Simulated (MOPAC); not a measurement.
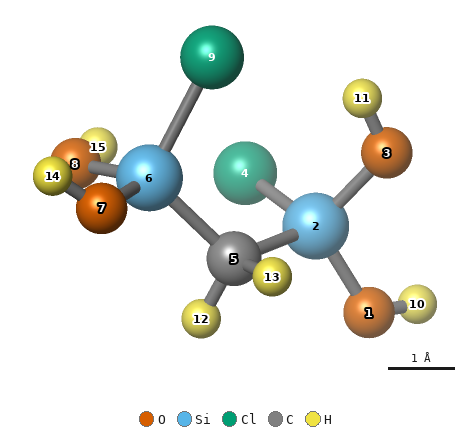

Figure 1. The starting structure (ball-and-stick view, seen at a tilt; atoms are numbered from 1 in the order of the input). Bond lengths as drawn: Cl–Si 2.09 Å, C–H 1.09 to 1.11 Å, C–Si 1.84 to 1.87 Å, H–O 0.94 to 0.97 Å and O–Si 1.61 to 1.64 Å.

## CH6Cl2O4Si2: geometry relaxation (part 1 of 3)

System: CH6Cl2O4Si2.
Method: MNDOD, closed shell (MOPAC 23.2.5).

The atoms were displaced at random from an optimised geometry.

Input (ch6cl2o4si2.mop)
```
MNDOD GRADIENTS DISP EF MULLIK GNORM=0.01 CYCLES=300 AUX(PRECISION=6) T=10M THREADS=1
job CH6Cl2O4Si2

O     -0.386421    -0.685046    -2.888651
Si     0.331878    -0.562588    -1.439543
O      1.028442    -1.999271    -1.081309
Cl     1.825077     0.897776    -1.521691
C     -0.919878    -0.001043    -0.174837
Si    -0.282746     0.565645     1.450961
O     -1.502739     0.656983     2.497986
O      0.464721     2.005698     1.391258
Cl     1.095875    -0.852559     2.125927
H      0.122117    -1.052759    -3.613582
H      1.475229    -2.053415    -0.223042
H     -1.514300     0.804873    -0.609505
H     -1.616316    -0.849562    -0.025246
H     -1.322849     1.031341     3.336540
H      1.203723     2.067864     0.758713
```

Hardware: 1 thread of Arm Neoverse N1, 16 GiB of memory available, shared host.

Run as:
```bash
mopac ch6cl2o4si2.mop
```

Output
```
MOPAC v23.2.5
MNDOD CALCULATION RESULTS

 *  MNDOD      - The MNDOD Hamiltonian to be used
 *  EF         - USE EF ROUTINE FOR MINIMUM SEARCH
 *  THREADS=1  - MULTI-THREADING NOT USED
 *  CYCLES=    - DO A MAXIMUM OF 300 STEPS
 *  GNORM      - EXIT WHEN GRADIENT NORM DROPS BELOW 0.010
 *  AUX        - OUTPUT AUXILIARY INFORMATION
 *  GRADIENTS  - ALL GRADIENTS TO BE PRINTED
 *  DISP       - PRINT DISPERSION AND HYDROGEN BOND ENERGIES
 *  MULLIK     - THE MULLIKEN ANALYSIS TO BE PERFORMED
MNDOD GRADIENTS DISP EF MULLIK GNORM=0.01 CYCLES=300 AUX(PRECISION=6) T=10M THREADS=1
 job CH6Cl2O4Si2

   ATOM   CHEMICAL          X               Y               Z
  NUMBER   SYMBOL      (ANGSTROMS)     (ANGSTROMS)     (ANGSTROMS)

     1       O         -0.38642100  *  -0.68504600  *  -2.88865100  *
     2      Si          0.33187800  *  -0.56258800  *  -1.43954300  *
     3       O          1.02844200  *  -1.99927100  *  -1.08130900  *
     4      Cl          1.82507700  *   0.89777600  *  -1.52169100  *
     5       C         -0.91987800  *  -0.00104300  *  -0.17483700  *
     6      Si         -0.28274600  *   0.56564500  *   1.45096100  *
     7       O         -1.50273900  *   0.65698300  *   2.49798600  *
     8       O          0.46472100  *   2.00569800  *   1.39125800  *
     9      Cl          1.09587500  *  -0.85255900  *   2.12592700  *
    10       H          0.12211700  *  -1.05275900  *  -3.61358200  *
    11       H          1.47522900  *  -2.05341500  *  -0.22304200  *
    12       H         -1.51430000  *   0.80487300  *  -0.60950500  *
    13       H         -1.61631600  *  -0.84956200  *  -0.02524600  *
    14       H         -1.32284900  *   1.03134100  *   3.33654000  *
    15       H          1.20372300  *   2.06786400  *   0.75871300  *

          CARTESIAN COORDINATES

    NO.       ATOM           X           Y           Z

     1         O         -0.3864     -0.6850     -2.8887
     2        Si          0.3319     -0.5626     -1.4395
     3         O          1.0284     -1.9993     -1.0813
     4        Cl          1.8251      0.8978     -1.5217
     5         C         -0.9199     -0.0010     -0.1748
     6        Si         -0.2827      0.5656      1.4510
     7         O         -1.5027      0.6570      2.4980
     8         O          0.4647      2.0057      1.3913
     9        Cl          1.0959     -0.8526      2.1259
    10         H          0.1221     -1.0528     -3.6136
    11         H          1.4752     -2.0534     -0.2230
    12         H         -1.5143      0.8049     -0.6095
    13         H         -1.6163     -0.8496     -0.0252
    14         H         -1.3228      1.0313      3.3365
    15         H          1.2037      2.0679      0.7587

           Empirical Formula: C H6 O4 Si2 Cl2  =    15 atoms

      MOLECULAR POINT GROUP   :   C2

      RHF CALCULATION, NO. OF DOUBLY OCCUPIED LEVELS = 28

          Geometry optimization using EF

          DIAGONAL MATRIX USED AS START HESSIAN
```

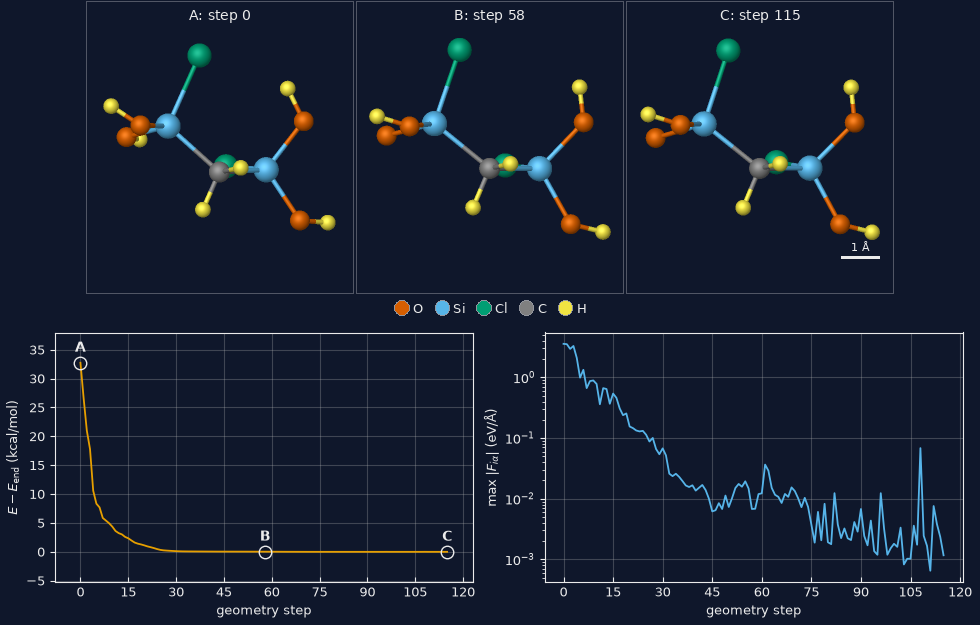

Figure 2. Frames of the relaxation (ball-and-stick view, seen at a tilt) above the curves, on which the letters mark them (steps are counted from 0).

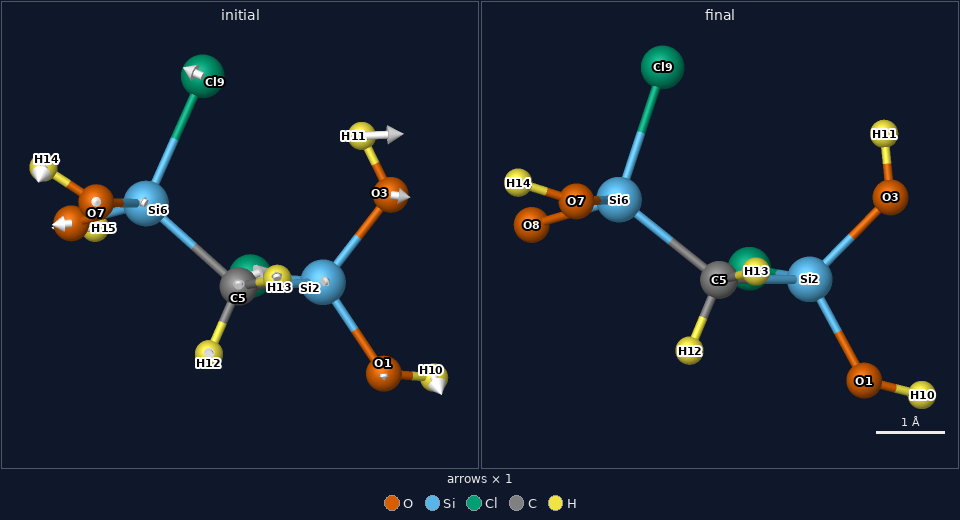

Figure 3. Before (left) and after (right) the relaxation, at one scale (ball-and-stick view, seen at a tilt). The white arrows give the displacements, at true length. The atom that moves furthest after the best rigid fit is H15 (0.65 Å). By element the largest moves are H 0.65 Å, Cl 0.35 Å, O 0.30 Å, C 0.15 Å, Si 0.13 Å. Among the contacts that change: Si6–O7 1.610 → 1.701 Å, Si6–O8 1.624 → 1.706 Å, O1–Si2 1.622 → 1.701 Å, Si2–O3 1.636 → 1.706 Å. Among the angles that change: Si6–O8–H15 115.4° → 129.2°, Si2–O3–H11 116.1° → 129.2°, Si6–O7–H14 117.4° → 127.2°. Over 115 geometry steps the energy falls by 32.7 kcal/mol. Largest force component: 3.6 eV/Å at the start, 0.0012 eV/Å at the end. (Atoms are counted from 1 in the order of the input.)

```
 CYCLE:     1 TIME:   0.027 TIME LEFT: 10.00M  GRAD.:   225.126 HEAT: -350.4907
 CYCLE:     2 TIME:   0.016 TIME LEFT: 10.00M  GRAD.:   234.731 HEAT: -356.6324
 CYCLE:     3 TIME:   0.016 TIME LEFT: 10.00M  GRAD.:   187.266 HEAT: -362.2426
 CYCLE:     4 TIME:   0.016 TIME LEFT: 10.00M  GRAD.:   186.081 HEAT: -365.4452
 CYCLE:     5 TIME:   0.031 TIME LEFT: 10.00M  GRAD.:    95.101 HEAT: -372.6548
 CYCLE:     6 TIME:   0.031 TIME LEFT: 10.00M  GRAD.:    64.047 HEAT: -374.8974
 CYCLE:     7 TIME:   0.020 TIME LEFT: 10.00M  GRAD.:    70.893 HEAT: -375.5514
 CYCLE:     8 TIME:   0.012 TIME LEFT: 10.00M  GRAD.:    37.764 HEAT: -377.3712
 CYCLE:     9 TIME:   0.031 TIME LEFT: 10.00M  GRAD.:    45.429 HEAT: -377.8319
 CYCLE:    10 TIME:   0.016 TIME LEFT: 10.00M  GRAD.:    47.295 HEAT: -378.2946
[... 96 lines of further cycles ...]
 CYCLE:   107 TIME:   0.016 TIME LEFT:  9.97M  GRAD.:     0.185 HEAT: -383.2406
 CYCLE:   108 TIME:   0.016 TIME LEFT:  9.97M  GRAD.:     0.089 HEAT: -383.2406
 CYCLE:   109 TIME:   0.047 TIME LEFT:  9.97M  GRAD.:     3.306 HEAT: -383.2349
 CYCLE:   110 TIME:   0.016 TIME LEFT:  9.97M  GRAD.:     0.121 HEAT: -383.2407
 CYCLE:   111 TIME:   0.012 TIME LEFT:  9.97M  GRAD.:     0.096 HEAT: -383.2407
 CYCLE:   112 TIME:   0.020 TIME LEFT:  9.97M  GRAD.:     0.042 HEAT: -383.2407
 CYCLE:   113 TIME:   0.016 TIME LEFT:  9.97M  GRAD.:     0.379 HEAT: -383.2406
 CYCLE:   114 TIME:   0.016 TIME LEFT:  9.97M  GRAD.:     0.186 HEAT: -383.2407
 CYCLE:   115 TIME:   0.012 TIME LEFT:  9.97M  GRAD.:     0.119 HEAT: -383.2407
 CYCLE:   116 TIME:   0.016 TIME LEFT:  9.97M  GRAD.:     0.062 HEAT: -383.2407

 HEAT OF FORMATION IS ESSENTIALLY STATIONARY

 -------------------------------------------------------------------------------
 MNDOD GRADIENTS DISP EF MULLIK GNORM=0.01 CYCLES=300 AUX(PRECISION=6) T=10M THREADS=1
 job CH6Cl2O4Si2

     GEOMETRY OPTIMISED USING EIGENVECTOR FOLLOWING (EF).
     SCF FIELD WAS ACHIEVED

                              MNDOD CALCULATION

          FINAL HEAT OF FORMATION =       -383.24072 KCAL/MOL =   -1603.47917 KJ/MOL

          TOTAL ENERGY            =     -51044.66842 KCAL/MOL = ELECTRONIC ENERGY + CORE-CORE REPULSION
          ENERGY OF ATOMS         =      50661.42770 KCAL/MOL
                              SUM =       -383.24072 KCAL/MOL
          DISPERSION ENERGY       =          0.00000 KCAL/MOL
                              SUM =       -383.24072 KCAL/MOL = FINAL HEAT OF FORMATION

          TOTAL ENERGY            =      -2213.46292 EV
          ELECTRONIC ENERGY       =      -8273.71904 EV
          CORE-CORE REPULSION     =       6060.25612 EV
          COSMO AREA              =        191.54 SQUARE ANGSTROMS
          COSMO VOLUME            =        203.82 CUBIC ANGSTROMS

          GRADIENT NORM           =          0.06206          =       0.01602 PER ATOM
          IONIZATION POTENTIAL    =         11.999426 EV
          HOMO LUMO ENERGIES (EV) =        -11.999  0.500
          NO. OF FILLED LEVELS    =         28
          MOLECULAR WEIGHT        =        209.1330         POINT GROUP:  C2

          MOLECULAR DIMENSIONS (Angstroms)

            Atom       Atom       Distance
            H    14    H    10     7.59238
            H    11    H    15     4.40542
            H    12   Cl     4     3.14739

          SCF CALCULATIONS        =        123

          WALL-CLOCK TIME         =      1.941 SECONDS
          COMPUTATION TIME        =      1.799 SECONDS

       FINAL  POINT  AND  DERIVATIVES

   PARAMETER     ATOM    TYPE            VALUE        GRADIENT
      1          1  O    CARTESIAN X    -0.478932      0.005626  KCAL/ANGSTROM
      2          1  O    CARTESIAN Y    -0.576768     -0.026648  KCAL/ANGSTROM
      3          1  O    CARTESIAN Z    -2.986448     -0.018553  KCAL/ANGSTROM
      4          2 Si    CARTESIAN X     0.374851     -0.005109  KCAL/ANGSTROM
      5          2 Si    CARTESIAN Y    -0.604031     -0.001395  KCAL/ANGSTROM
      6          2 Si    CARTESIAN Z    -1.515663     -0.006419  KCAL/ANGSTROM
      7          3  O    CARTESIAN X     0.994531      0.009722  KCAL/ANGSTROM
      8          3  O    CARTESIAN Y    -2.183234      0.004910  KCAL/ANGSTROM
      9          3  O    CARTESIAN Z    -1.334758      0.005787  KCAL/ANGSTROM
     10          4 Cl    CARTESIAN X     1.993679     -0.012289  KCAL/ANGSTROM
     11          4 Cl    CARTESIAN Y     0.723850      0.002666  KCAL/ANGSTROM
     12          4 Cl    CARTESIAN Z    -1.670888     -0.008433  KCAL/ANGSTROM
     13          5  C    CARTESIAN X    -0.817008      0.000359  KCAL/ANGSTROM
     14          5  C    CARTESIAN Y    -0.011392     -0.002466  KCAL/ANGSTROM
     15          5  C    CARTESIAN Z    -0.166145      0.001155  KCAL/ANGSTROM
     16          6 Si    CARTESIAN X    -0.267451      0.001508  KCAL/ANGSTROM
     17          6 Si    CARTESIAN Y     0.605257      0.002583  KCAL/ANGSTROM
     18          6 Si    CARTESIAN Z     1.539972      0.005601  KCAL/ANGSTROM
     19          7  O    CARTESIAN X    -1.630193     -0.001973  KCAL/ANGSTROM
     20          7  O    CARTESIAN Y     0.551130      0.014270  KCAL/ANGSTROM
     21          7  O    CARTESIAN Z     2.556273      0.012754  KCAL/ANGSTROM
     22          8  O    CARTESIAN X     0.335315      0.009257  KCAL/ANGSTROM
     23          8  O    CARTESIAN Y     2.199859     -0.004881  KCAL/ANGSTROM
     24          8  O    CARTESIAN Z     1.608365     -0.002423  KCAL/ANGSTROM
     25          9 Cl    CARTESIAN X     1.190965     -0.001788  KCAL/ANGSTROM
     26          9 Cl    CARTESIAN Y    -0.683364      0.000865  KCAL/ANGSTROM
     27          9 Cl    CARTESIAN Z     2.327371      0.000902  KCAL/ANGSTROM
     28         10  H    CARTESIAN X    -0.257756     -0.006089  KCAL/ANGSTROM
     29         10  H    CARTESIAN Y    -1.031725      0.016931  KCAL/ANGSTROM
     30         10  H    CARTESIAN Z    -3.784951      0.026959  KCAL/ANGSTROM
     31         11  H    CARTESIAN X     1.541937      0.004879  KCAL/ANGSTROM
     32         11  H    CARTESIAN Y    -2.534413      0.005689  KCAL/ANGSTROM
     33         11  H    CARTESIAN Z    -0.651115     -0.003451  KCAL/ANGSTROM
     34         12  H    CARTESIAN X    -1.437355      0.002700  KCAL/ANGSTROM
     35         12  H    CARTESIAN Y     0.823564      0.001300  KCAL/ANGSTROM
     36         12  H    CARTESIAN Z    -0.615714      0.003423  KCAL/ANGSTROM
     37         13  H    CARTESIAN X    -1.541439     -0.000714  KCAL/ANGSTROM
     38         13  H    CARTESIAN Y    -0.865168      0.004088  KCAL/ANGSTROM
     39         13  H    CARTESIAN Z     0.008143      0.000304  KCAL/ANGSTROM
     40         14  H    CARTESIAN X    -1.753539      0.001681  KCAL/ANGSTROM
     41         14  H    CARTESIAN Y     1.011240     -0.010437  KCAL/ANGSTROM
     42         14  H    CARTESIAN Z     3.372786     -0.019702  KCAL/ANGSTROM
     43         15  H    CARTESIAN X     1.096209     -0.007769  KCAL/ANGSTROM
     44         15  H    CARTESIAN Y     2.568000     -0.007474  KCAL/ANGSTROM
     45         15  H    CARTESIAN Z     1.189023      0.002095  KCAL/ANGSTROM

   ATOM   CHEMICAL          X               Y               Z
  NUMBER   SYMBOL      (ANGSTROMS)     (ANGSTROMS)     (ANGSTROMS)

     1       O         -0.47893155  *  -0.57676772  *  -2.98644845  *
     2      Si          0.37485087  *  -0.60403128  *  -1.51566336  *
     3       O          0.99453144  *  -2.18323370  *  -1.33475835  *
     4      Cl          1.99367868  *   0.72385021  *  -1.67088803  *
     5       C         -0.81700788  *  -0.01139208  *  -0.16614520  *
     6      Si         -0.26745061  *   0.60525669  *   1.53997207  *
     7       O         -1.63019254  *   0.55112992  *   2.55627302  *
     8       O          0.33531465  *   2.19985879  *   1.60836514  *
     9      Cl          1.19096546  *  -0.68336368  *   2.32737070  *
    10       H         -0.25775650  *  -1.03172482  *  -3.78495114  *
    11       H          1.54193719  *  -2.53441330  *  -0.65111527  *
    12       H         -1.43735476  *   0.82356396  *  -0.61571391  *
    13       H         -1.54143908  *  -0.86516848  *   0.00814328  *
    14       H         -1.75353891  *   1.01124040  *   3.37278604  *
    15       H          1.09620930  *   2.56800041  *   1.18902288  *

                             CARTESIAN COORDINATES

   1    O       -0.478931546    -0.576767720    -2.986448452
   2   Si        0.374850868    -0.604031276    -1.515663357
   3    O        0.994531440    -2.183233698    -1.334758346
   4   Cl        1.993678677     0.723850205    -1.670888034
   5    C       -0.817007879    -0.011392077    -0.166145204
   6   Si       -0.267450605     0.605256691     1.539972070
   7    O       -1.630192536     0.551129919     2.556273018
   8    O        0.335314648     2.199858790     1.608365143
   9   Cl        1.190965464    -0.683363675     2.327370702
  10    H       -0.257756499    -1.031724821    -3.784951142
  11    H        1.541937194    -2.534413304    -0.651115267
  12    H       -1.437354758     0.823563961    -0.615713906
  13    H       -1.541439085    -0.865168475     0.008143282
  14    H       -1.753538914     1.011240395     3.372786039
  15    H        1.096209298     2.568000411     1.189022880

           Empirical Formula: C H6 O4 Si2 Cl2  =    15 atoms

      MOLECULAR POINT GROUP   :   C2

                  EIGENVALUES
 -41.23213 -41.19538 -40.83019 -40.73859 -31.88150 -21.14778 -20.65586 -19.84189
 -19.71725 -19.47629 -19.41047 -15.87259 -15.81007 -15.47843 -15.03892 -14.80510
 -14.64336 -14.38429 -14.07208 -14.04537 -13.71334 -13.42019 -12.75477 -12.40172
 -12.12954 -12.09672 -12.02634 -11.99943   0.49990   0.54712   1.77517   2.12256
   2.44153   2.53689   2.68964   2.82750   3.37166   4.25929   5.83897   5.88902
   6.02865   6.04051  12.74866  12.96043  13.06018  13.26741  13.59950  13.83616
  13.90912  14.60627  14.71707  14.97751  19.34343  19.36192  19.41360  19.47778
  19.51377  19.51713  19.67319  19.76687  19.80096  19.87293

              NET ATOMIC CHARGES AND DIPOLE CONTRIBUTIONS

  ATOM NO.   TYPE          CHARGE      No. of ELECS.   s-Pop       p-Pop       d-Pop
    1          O          -0.450648        6.4506     1.74398     4.70667
    2         Si           0.818945        3.1811     0.91096     1.64621     0.62389
    3          O          -0.457624        6.4576     1.74385     4.71378
    4         Cl          -0.263503        7.2635     1.95150     5.28701     0.02499
    5          C          -0.507679        4.5077     1.28626     3.22142
    6         Si           0.818774        3.1812     0.91097     1.64634     0.62391
    7          O          -0.450619        6.4506     1.74400     4.70662
    8          O          -0.457578        6.4576     1.74389     4.71369
    9         Cl          -0.263226        7.2632     1.95148     5.28675     0.02500
   10          H           0.260866        0.7391     0.73913
   11          H           0.257050        0.7430     0.74295
   12          H           0.088662        0.9113     0.91134
   13          H           0.088685        0.9113     0.91131
   14          H           0.260883        0.7391     0.73912
   15          H           0.257013        0.7430     0.74299
 DIPOLE           X         Y         Z       TOTAL
 POINT-CHG.    -0.504    -0.003    -0.109     0.516
 HYBRID         0.333     0.006     0.065     0.339
 SUM           -0.171     0.003    -0.044     0.176

          ATOMIC ORBITAL ELECTRON POPULATIONS

     Atom    s        px        py        pz      x^2-y^2     xz        z^2       yz        xy
    1  O   1.74398   1.70924   1.72369   1.27374
    2 Si   0.91096   0.54858   0.52072   0.57691   0.12992   0.13356   0.10683   0.13419   0.11939
    3  O   1.74385   1.65355   1.50210   1.55813
    4 Cl   1.95150   1.63966   1.73934   1.90801   0.00616   0.00474   0.00349   0.00238   0.00823
    5  C   1.28626   1.08446   0.99676   1.14020
    6 Si   0.91097   0.52189   0.52059   0.60386   0.13811   0.10944   0.12171   0.12817   0.12647
    7  O   1.74400   1.61619   1.71893   1.37149
    8  O   1.74389   1.48339   1.49118   1.73912
    9 Cl   1.95148   1.69711   1.74984   1.83980   0.00567   0.00480   0.00413   0.00353   0.00688
   10  H   0.73913
   11  H   0.74295
   12  H   0.91134
   13  H   0.91131
   14  H   0.73912
   15  H   0.74299

           MULLIKEN POPULATION ANALYSIS

        MULLIKEN POPULATIONS AND CHARGES
```
